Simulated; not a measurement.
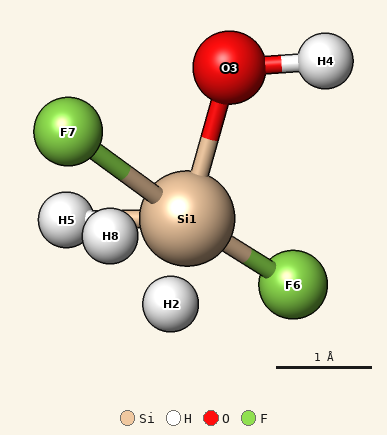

*The structure as given in the input (ball-and-stick view, seen at a tilt; atoms are numbered from 1 in the order of the input).*

## Geometry relaxation of SiH₄OF₂

The run: geometry relaxation of SiH₄OF₂. Method and program: RKS PBE0-D4/def2-SVP.

The input holds or restrains some coordinates. It belongs to a series of runs on one base structure; here: pulled along the bonds that form and break, towards end A. Figures and captions count atoms from 1; the log counts them from 0 in places.

Output:
```
The last accepted step is kept in [file] (removed where the run ends without a failure and the disk answers)
Engine: dft, aarch64-unknown-linux-gnu
Functional definition: PBE0
  parameter a = 0.25
  parameter kappa = 0.804
  parameter beta = 0.06672455060314922
  exchange = (1 - a)*pbe_x(kappa = kappa, mu = beta*pi^2/3) + a*exact_x
  correlation = pbe_c(beta = beta)
810 factors; integrals over basis functions are off by at most 3.7e-4 eV
mean field evaluation 1: about -15397.2801 eV, gradient 6.1e1 eV
mean field evaluation 2: about -15376.5827 eV, gradient 1.2e2 eV
mean field evaluation 4: about -15403.6193 eV, gradient 6.8e0 eV
mean field evaluation 8: about -15403.6901 eV, gradient 1.9e-2 eV
mean field -15403.69014176 eV, -566.0751717135 hartree, gradient 1.8e-5 eV, S^2 0.000000; 0 other end points of the search recorded, 0 dependent functions left out
the calculation of the forces begins
reference -15403.69016361 eV, -566.0751725164 hartree; 22, 22 occupied and 58, 58 virtual orbitals, 810 factors
relax step   1: F+E_penalty+E_count = -15403.79223135 eV  Δ(F+E_penalty+E_count) = +0.000e0 eV  max|allowed force component| = 5.982e0 eV/Å  E_restraint = 28.62075980 eV  max|allowed force component, restraints' pulls added| = 2.888e1 eV/Å  Δτ_max = 0.0000 Å  (25 SCF iters, accepted)
  distance Si 0 - F 6 = 1.8900 Å
  distance H 7 - H 1 = 0.9806 Å
  distance Si 0 - H 1 = 1.8100 Å
  distance H 7 - F 6 = 1.3696 Å
these checks for a lower state are left out or cut short: starts, cluster_reference, orbital_swaps, neighbouring_geometries, increment
810 factors; integrals over basis functions are off by at most 3.4e-4 eV
mean field evaluation 16: about -15403.7897 eV, gradient 1.5e1 eV
mean field -15404.77629132 eV, -566.1150869737 hartree, gradient 6.4e-6 eV, S^2 0.000000; 0 other end points of the search recorded, 0 dependent functions left out
[... from here on the field's lines of each further geometry are left out, up to the last ...]
relax step   2: F+E_penalty+E_count = -15404.87110606 eV  Δ(F+E_penalty+E_count) = -1.079e0 eV  max|allowed force component| = 4.859e0 eV/Å  E_restraint = 13.73895069 eV  max|allowed force component, restraints' pulls added| = 1.999e1 eV/Å  Δτ_max = 0.1950 Å  (33 SCF iters, accepted)
relax step   3: F+E_penalty+E_count = -15405.82198977 eV  Δ(F+E_penalty+E_count) = -9.509e-1 eV  max|allowed force component| = 5.091e0 eV/Å  E_restraint = 4.52323723 eV  max|allowed force component, restraints' pulls added| = 9.337e0 eV/Å  Δτ_max = 0.1948 Å  (28 SCF iters, accepted)
relax step   4: F+E_penalty+E_count = -15406.31977233 eV  Δ(F+E_penalty+E_count) = -4.978e-1 eV  max|allowed force component| = 3.601e0 eV/Å  E_restraint = 0.71682366 eV  max|allowed force component, restraints' pulls added| = 5.979e0 eV/Å  Δτ_max = 0.1956 Å  (27 SCF iters, accepted)
relax step   5: F+E_penalty+E_count = -15406.63164241 eV  Δ(F+E_penalty+E_count) = -3.119e-1 eV  max|allowed force component| = 2.620e0 eV/Å  E_restraint = 0.01335670 eV  max|allowed force component, restraints' pulls added| = 2.310e0 eV/Å  Δτ_max = 0.1976 Å  (28 SCF iters, accepted)
relax step   6: F+E_penalty+E_count = -15406.82167405 eV  Δ(F+E_penalty+E_count) = -1.900e-1 eV  max|allowed force component| = 4.383e-1 eV/Å  E_restraint = 0.00420775 eV  max|allowed force component, restraints' pulls added| = 4.392e-1 eV/Å  Δτ_max = 0.2000 Å  (27 SCF iters, accepted)
relax step   7: F+E_penalty+E_count = -15406.83276532 eV  Δ(F+E_penalty+E_count) = -1.109e-2 eV  max|allowed force component| = 3.841e-1 eV/Å  E_restraint = 0.00462871 eV  max|allowed force component, restraints' pulls added| = 3.701e-1 eV/Å  Δτ_max = 0.1998 Å  (26 SCF iters, accepted)
relax step   8: F+E_penalty+E_count = -15406.84812204 eV  Δ(F+E_penalty+E_count) = -1.536e-2 eV  max|allowed force component| = 6.006e-1 eV/Å  E_restraint = 0.00582510 eV  max|allowed force component, restraints' pulls added| = 6.006e-1 eV/Å  Δτ_max = 0.1661 Å  (28 SCF iters, accepted)
relax step   9: F+E_penalty+E_count = -15406.85480727 eV  Δ(F+E_penalty+E_count) = -6.685e-3 eV  max|allowed force component| = 4.801e-1 eV/Å  E_restraint = 0.00607647 eV  max|allowed force component, restraints' pulls added| = 4.713e-1 eV/Å  Δτ_max = 0.1198 Å  (27 SCF iters, accepted)
relax step  10: F+E_penalty+E_count = -15406.85608900 eV  Δ(F+E_penalty+E_count) = -1.282e-3 eV  max|allowed force component| = 5.179e-1 eV/Å  E_restraint = 0.00292690 eV  max|allowed force component, restraints' pulls added| = 2.035e-1 eV/Å  Δτ_max = 0.0281 Å  (27 SCF iters, accepted)
relax step  11: F+E_penalty+E_count = -15406.85491086 eV  Δ(F+E_penalty+E_count) = +1.178e-3 eV  max|allowed force component| = 5.356e-1 eV/Å  E_restraint = 0.00268284 eV  max|allowed force component, restraints' pulls added| = 5.356e-1 eV/Å  Δτ_max = 0.0284 Å  (25 SCF iters, rejected (line search))
the calculation of the forces begins
reference -15406.76895637 eV, -566.1883160635 hartree; 22, 22 occupied and 58, 58 virtual orbitals, 810 factors
relax step  12: F+E_penalty+E_count = -15406.85875296 eV  Δ(F+E_penalty+E_count) = -2.664e-3 eV  max|allowed force component| = 4.824e-1 eV/Å  E_restraint = 0.00311953 eV  max|allowed force component, restraints' pulls added| = 1.100e-1 eV/Å  Δτ_max = 0.0138 Å  (27 SCF iters, accepted)
  distance Si 0 - F 6 = 2.7923 Å
  distance H 7 - H 1 = 1.8619 Å
  distance Si 0 - H 1 = 1.4736 Å
  distance H 7 - F 6 = 0.9239 Å
810 factors; integrals over basis functions are off by at most 8.6e-4 eV
mean field evaluation 96: about -15406.7475 eV, gradient 3.0e0 eV
```

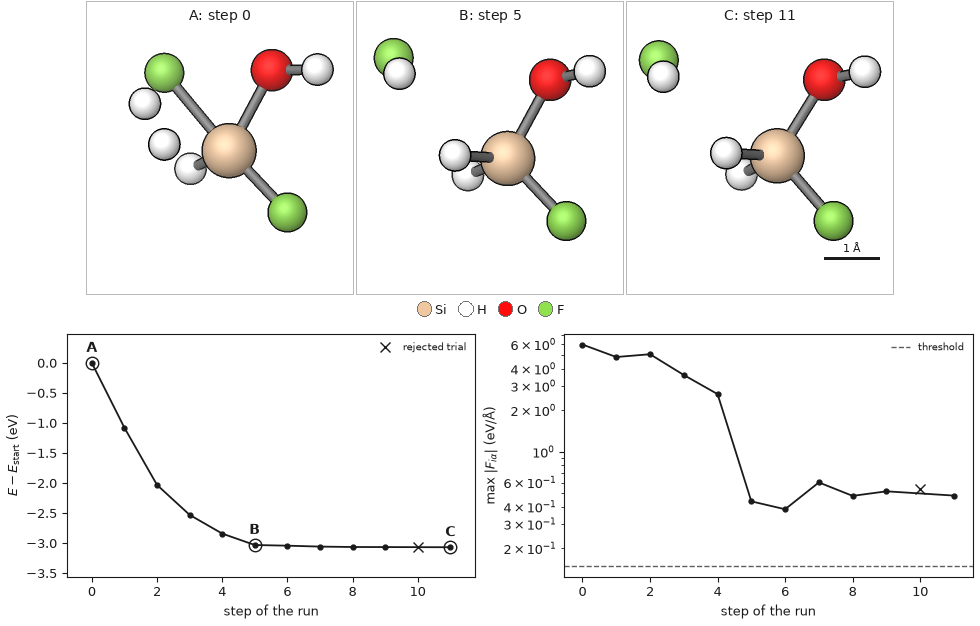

*Frames of the restrained relaxation (ball-and-stick view, seen at a tilt) above the curves, on which the letters mark them (the first geometry is step 0 here and step 1 in the log).*

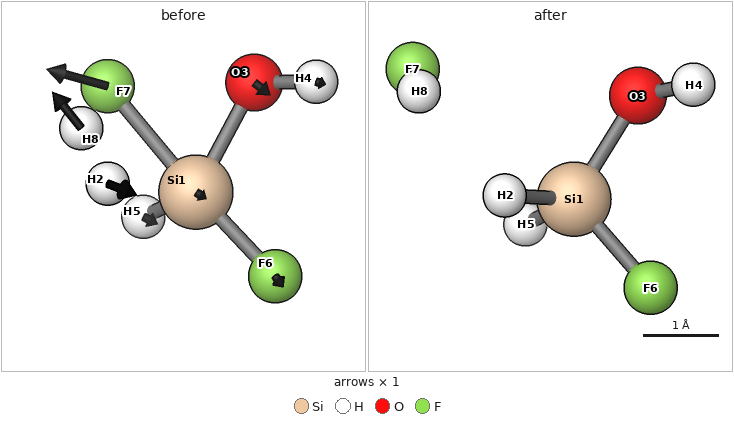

*Before (left) and after (right) the restrained relaxation, at one scale (ball-and-stick view, seen at a tilt). The black arrows give the displacements, at true length.*

After 11 geometry steps the energy has fallen by 3.067 eV. Largest force component: 6 eV/Å at the start, 0.48 eV/Å at the end. The line search rejected the trial step at point 10 (counted from 0) and went back. F7 moves most after the best rigid fit: 0.89 Å. Largest moves by element: F 0.89 Å, H 0.64 Å, O 0.29 Å, Si 0.18 Å. Among the contacts that change: Si1–F7 1.890 → 2.792 Å, F7–H8 1.370 → 0.924 Å, Si1–H2 1.810 → 1.474 Å, O3–H4 1.010 → 0.960 Å. New bonds form: F7–H8 (1.37 → 0.92 Å). Bonds break: Si1–F7 (1.89 → 2.79 Å). Among the angles that change: Si1–O3–H4 109.5° → 118.1°. (Atoms are counted from 1 in the order of the input.)

```
mean field -15406.76893528 eV, -566.1883152885 hartree, gradient 5.6e-6 eV, S^2 0.000000; 1 other end points of the search recorded, 0 dependent functions left out
the calculation of the forces begins
reference -15406.76895637 eV, -566.1883160635 hartree; 22, 22 occupied and 58, 58 virtual orbitals, 810 factors
Total energy: -15406.85877404 eV, -566.1916168022 hartree
Atom 0 at    -0.058882    -0.144656    -0.079233 Å, force     0.079262    -0.040229    -0.482438 eV/Å
Atom 1 at    -0.046255    -0.169650     1.394060 Å, force    -0.023071    -0.074393     0.403403 eV/Å
Atom 2 at     1.453423    -0.241359    -0.726882 Å, force    -0.100938     0.088482    -0.002862 eV/Å
Atom 3 at     1.878426    -1.101600    -0.755583 Å, force     0.026360    -0.077809     0.026716 eV/Å
Atom 4 at    -0.762640     1.023705    -0.640594 Å, force    -0.000231     0.005880    -0.001781 eV/Å
Atom 5 at    -0.873895    -1.490286    -0.484985 Å, force    -0.031930    -0.016501    -0.001182 eV/Å
Atom 6 at     1.052606     2.032347     1.270611 Å, force     0.019005     0.090921     0.010850 eV/Å
Atom 7 at     0.934616     1.339599     1.870405 Å, force     0.031541     0.023649     0.047294 eV/Å
Dipole moment:     0.148752    -0.255112     0.318490 e Å
```

Trajectory as extended XYZ (Å, eV, eV/Å), 12 frames, from step=1 to step=12:
```
8
Properties=species:S:1:pos:R:3:forces:R:3 step=1 energy=-15403.79223
Si    0.0000    0.0000    0.0000    2.9695   3.8932  -0.5072
H     0.0000    0.0000    1.8100   -0.1990  -0.4243  -0.4299
O     1.5842    0.0000   -0.5594    0.4716  -5.9819  -1.1651
H     1.9006   -0.9521   -0.6761   -0.3157   1.6395  -0.5081
H    -0.6877    1.1914   -0.4862   -1.5636  -0.6036  -0.2470
F    -0.7489   -1.2974   -0.5295   -0.3566  -1.1034   0.5528
F     0.9912    1.4948    0.5960   -1.1563   2.2609   4.2348
H     0.5380    0.8114    1.6930    0.1502   0.3196  -1.9305
8
Properties=species:S:1:pos:R:3:forces:R:3 step=2 energy=-15404.87111
Si   -0.0297   -0.0547    0.0229    2.5715   3.4498   0.4382
H    -0.0833   -0.1272    1.7429    0.0441  -0.0667  -1.5532
O     1.5689   -0.0357   -0.5561   -0.6841  -3.1695  -0.2215
H     1.9010   -0.9518   -0.6834   -0.1649   0.7370  -0.2909
H    -0.7010    1.1766   -0.4846   -0.6937  -0.8252   0.0656
F    -0.7627   -1.3262   -0.5299   -0.8311  -1.7462  -0.1775
F     1.0475    1.6057    0.7189   -1.5535  -0.4521   4.8593
H     0.6366    0.9615    1.6170    1.3116   2.0728  -3.1200
8
Properties=species:S:1:pos:R:3:forces:R:3 step=3 energy=-15405.82199
Si   -0.0812   -0.1444    0.0383    3.4297   5.0912   0.8705
H    -0.1395   -0.2154    1.6574   -0.0235  -0.2066  -1.4905
O     1.5431   -0.0583   -0.5494   -1.6394  -1.6932   0.3532
H     1.9006   -0.9461   -0.6849    0.0824   0.0631  -0.1883
H    -0.7012    1.1609   -0.4800   -0.2047  -1.2007   0.3518
F    -0.7836   -1.3659   -0.5457   -1.8362  -3.3815  -1.2202
F     1.1026    1.7002    0.8563   -0.8583  -0.2220   2.5303
H     0.7365    1.1171    1.5558    1.0499   1.5497  -1.2068
8
Properties=species:S:1:pos:R:3:forces:R:3 step=4 energy=-15406.31977
Si   -0.1209   -0.1961    0.0328    2.9642   3.6014  -0.4025
H    -0.1707   -0.2721    1.5501   -0.0482  -0.2025  -0.3778
O     1.5084   -0.0817   -0.5413   -1.8673  -1.0985   0.5098
H     1.8982   -0.9509   -0.6840    0.1286  -0.0635  -0.0767
H    -0.7007    1.1223   -0.4676   -0.2138  -0.9725   0.2870
F    -0.8274   -1.4434   -0.5764   -1.0971  -1.9754  -0.7227
F     1.1770    1.8355    0.9764    0.2305   1.0819  -0.0502
H     0.8134    1.2344    1.5577   -0.0969  -0.3708   0.8331
8
Properties=species:S:1:pos:R:3:forces:R:3 step=5 energy=-15406.63164
Si   -0.1239   -0.1648   -0.0340    2.6196  -0.7422  -0.0861
H    -0.1580   -0.2569    1.4410   -0.0462  -0.1084   0.3994
O     1.4863   -0.1312   -0.5714   -1.3828  -0.4109   0.2426
H     1.8838   -1.0012   -0.6804    0.0584  -0.0205  -0.0068
H    -0.7337    1.0150   -0.4607   -1.0369   1.4096  -0.7378
F    -0.8581   -1.4834   -0.5849   -0.2385  -0.3351  -0.1586
F     1.2056    1.9787    1.1095   -0.0844   0.2597   0.0667
H     0.8754    1.2919    1.6287    0.1107  -0.0522   0.2808
8
Properties=species:S:1:pos:R:3:forces:R:3 step=6 energy=-15406.82167
Si   -0.0991   -0.1672   -0.0890    0.3308   0.4383  -0.0229
H    -0.1015   -0.1575    1.3868   -0.1004  -0.2849   0.4124
O     1.4417   -0.1841   -0.6678    0.0139  -0.2862  -0.1428
H     1.8805   -1.0414   -0.6629    0.0483   0.0628  -0.0308
H    -0.7817    1.0378   -0.5707   -0.2168  -0.0047  -0.2793
F    -0.8527   -1.5248   -0.5404   -0.1295  -0.0918  -0.0492
F     1.0950    1.9971    1.2029   -0.0037   0.0795   0.1292
H     0.9951    1.2881    1.7889    0.0574   0.0871  -0.0166
8
Properties=species:S:1:pos:R:3:forces:R:3 step=7 energy=-15406.83276
Si   -0.1072   -0.1150   -0.0927    0.3841  -0.3269  -0.3689
H    -0.1308   -0.0681    1.3823   -0.1184  -0.0816   0.2796
O     1.4291   -0.2113   -0.6874    0.0779   0.1439  -0.0176
H     1.8983   -1.0518   -0.7369   -0.2397   0.1174   0.0811
H    -0.8461    0.9808   -0.7510    0.0434   0.0367   0.0401
F    -0.8196   -1.5266   -0.4558   -0.2292  -0.0888  -0.0220
F     1.0557    1.9907    1.3197    0.0452   0.1610   0.0065
H     1.0979    1.2495    1.8696    0.0368   0.0383   0.0013
8
Properties=species:S:1:pos:R:3:forces:R:3 step=8 energy=-15406.84812
Si   -0.0690   -0.1409   -0.0660   -0.0215  -0.3549  -0.4935
H    -0.0837   -0.1755    1.4106   -0.0070  -0.0768   0.3402
O     1.4594   -0.2305   -0.6738   -0.2923   0.6006   0.0460
H     1.8736   -1.0839   -0.7321    0.2537  -0.5640  -0.0138
H    -0.7624    1.0294   -0.6160   -0.0778   0.0941  -0.0850
F    -0.8642   -1.4928   -0.5180    0.0796   0.2082   0.1076
F     1.0155    2.0586    1.2645    0.0123  -0.2264   0.1890
H     1.0082    1.2837    1.7785    0.0529   0.3192  -0.0906
8
Properties=species:S:1:pos:R:3:forces:R:3 step=9 energy=-15406.85481
Si   -0.0625   -0.1526   -0.0798    0.0801   0.0056  -0.4801
H    -0.0486   -0.1683    1.3921   -0.0549  -0.1401   0.4309
O     1.4577   -0.2399   -0.7125   -0.2233   0.2245  -0.0069
H     1.8703   -1.1015   -0.7529    0.1419  -0.2709   0.0031
H    -0.7536    1.0314   -0.6243   -0.0394  -0.0425  -0.0475
F    -0.8751   -1.4988   -0.5012    0.0376   0.1028   0.0384
F     1.0359    2.0370    1.2579   -0.0054  -0.1592   0.2449
H     0.9532    1.3407    1.8684    0.0633   0.2798  -0.1828
8
Properties=species:S:1:pos:R:3:forces:R:3 step=10 energy=-15406.85609
Si   -0.0637   -0.1443   -0.0756    0.2180  -0.0355  -0.5179
H    -0.0539   -0.1622    1.3973   -0.0475  -0.0865   0.4078
O     1.4554   -0.2365   -0.7140   -0.1477   0.0810   0.0161
H     1.8759   -1.0983   -0.7650    0.0062  -0.0673   0.0317
H    -0.7646    1.0210   -0.6444   -0.0264   0.0168  -0.0024
F    -0.8672   -1.4944   -0.4863   -0.0538  -0.0293   0.0056
F     1.0601    2.0260    1.2672    0.0193   0.1227  -0.0103
H     0.9355    1.3367    1.8687    0.0319  -0.0018   0.0695
8
Properties=species:S:1:pos:R:3:forces:R:3 step=11 energy=-15406.85491 accepted=F
Si   -0.0627   -0.1456   -0.0803    0.1927  -0.0611  -0.5093
H    -0.0398   -0.1712    1.3919   -0.0362  -0.0870   0.4233
O     1.4470   -0.2461   -0.7357   -0.3593   0.5356   0.0107
H     1.8874   -1.0894   -0.7406    0.2348  -0.4971   0.0284
H    -0.7645    1.0253   -0.6344   -0.0136   0.0248  -0.0207
F    -0.8787   -1.4889   -0.4870   -0.0707  -0.0380   0.0063
F     1.0621    2.0237    1.2646    0.0313   0.1570  -0.0360
H     0.9266    1.3403    1.8694    0.0209  -0.0343   0.0974
8
Properties=species:S:1:pos:R:3:forces:R:3 step=12 energy=-15406.85875
Si   -0.0589   -0.1447   -0.0792    0.0793  -0.0402  -0.4824
H    -0.0463   -0.1696    1.3941   -0.0231  -0.0744   0.4034
O     1.4534   -0.2414   -0.7269   -0.1009   0.0885  -0.0029
H     1.8784   -1.1016   -0.7556    0.0264  -0.0778   0.0267
H    -0.7626    1.0237   -0.6406   -0.0002   0.0059  -0.0018
F    -0.8739   -1.4903   -0.4850   -0.0319  -0.0165  -0.0012
F     1.0526    2.0323    1.2706    0.0190   0.0909   0.0109
H     0.9346    1.3396    1.8704    0.0315   0.0236   0.0473
```

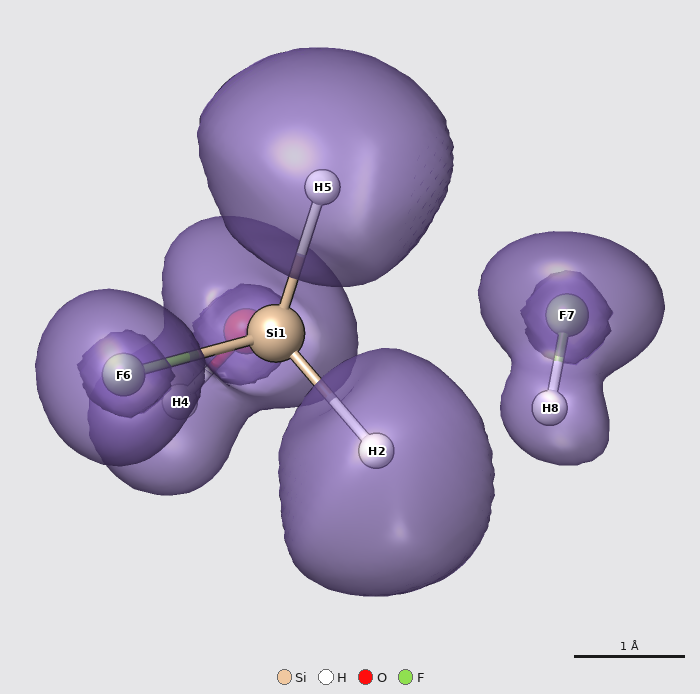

*Isosurface of the electron localisation function at 0.75 (purple), seen from the side. Core shells and regions of very low density are left out.*

Values along some short contacts: Si1···F7 (2.79 Å): the ELF is only about 0.05 between them. Si–F (1.62 Å): the ELF peaks at about 0.85 between the atoms.

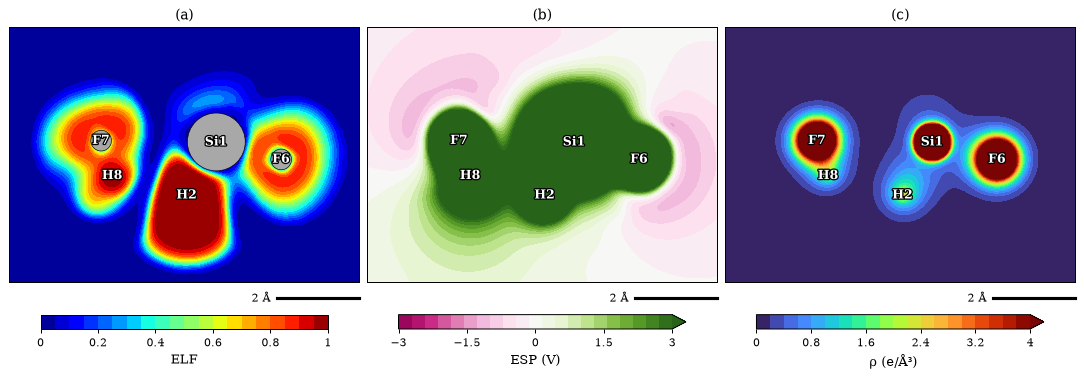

*(a) electron localisation function; (b) electrostatic potential; (c) electron density on the plane of atoms H2, Si1 and F6. Grey discs, where drawn, cover atomic cores.*

Si1···F7 (2.79 Å): ρ at the midpoint is about 0.09 e/Å³; the ELF is only about 0.05 between them. Si–H (1.47 Å): ρ at the midpoint is about 0.8 e/Å³; the ELF climbs to about 1 towards the hydrogen.

The run was set up as follows.

Input file:
```yaml
crystal:
  periodic: [false, false, false]
  atoms:
    - { symbol: Si, position_ang: [0.0, 0.0, 0.0] }
    - { symbol: H, position_ang: [0.0, 0.0, 1.81] }
    - { symbol: O, position_ang: [1.5842, 0.0, -0.5594] }
    - { symbol: H, position_ang: [1.9006, -0.9521, -0.6761] }
    - { symbol: H, position_ang: [-0.6877, 1.1914, -0.4862] }
    - { symbol: F, position_ang: [-0.7489, -1.2974, -0.5295] }
    - { symbol: F, position_ang: [0.9912, 1.4948, 0.596] }
    - { symbol: H, position_ang: [0.538, 0.8114, 1.693] }
basis:
  gaussian: { orbitals: def2-SVP }
hamiltonian:
  xc: pbe0
  dispersion: d4
relax:
  f_tol: 0.15
  max_steps: 25
  restrain:
    - { distance: [0, 6], at: 2.79, k: 30.0 }
    - { distance: [7, 1], at: 1.86, k: 30.0 }
    - { distance: [0, 1], at: 1.46, k: 30.0 }
    - { distance: [7, 6], at: 0.92, k: 30.0 }
output:
  orbitals: {}
```

Command:
```bash
dft run input.yaml --threads 1 --pin off --max-ram 2048MiB --backend cpu --events-out ev --progress --plain --runs-dir out
```

Results in brief:

- outcome: converged under the restraints of the input
- total energy: −15406.8588 eV
- mean-field energy: −15406.7690 eV
- largest force (length of the vector) at the end, held atoms and coordinates included: 0.491 eV/Å
- hardware: 1 thread of Arm Neoverse V2, 24 GiB of memory available, shared host
- wall time: 27 s
- peak memory: 0.15 GiB
